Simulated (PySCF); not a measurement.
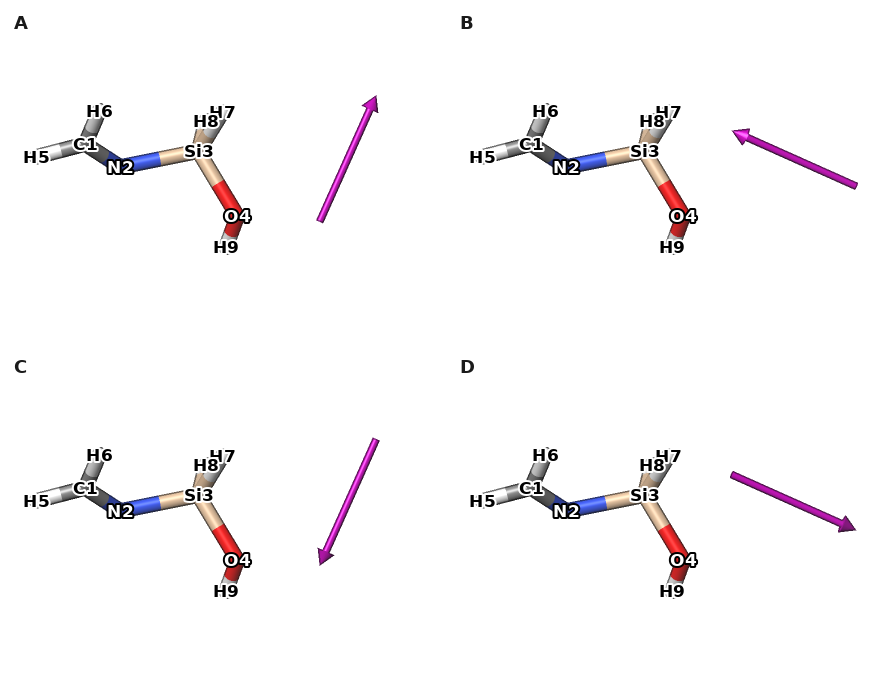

The same molecule four times, each with an arrow. The computed structure is the end point of a PBE0-D3(BJ)/def2-SVP optimisation. No frequency run is at hand to confirm it as a minimum. Properties computed with ωB97X-D/def2-SVPD, gas phase (PySCF 2.14.0).

### Which arrow points along the dipole moment, from the negative to the positive end?

B. The dipole moment is 1.33 D; it points from the side of H9 to the side of H5 (the outermost atoms at the two ends).

Time and hardware: the TDDFT wB97X-D/def2-SVPD run behind this (9 atoms in its input) needed 24 s of wall time on one thread of Arm Neoverse V1, with a peak memory of 0.58 GiB. The host was shared with other jobs.
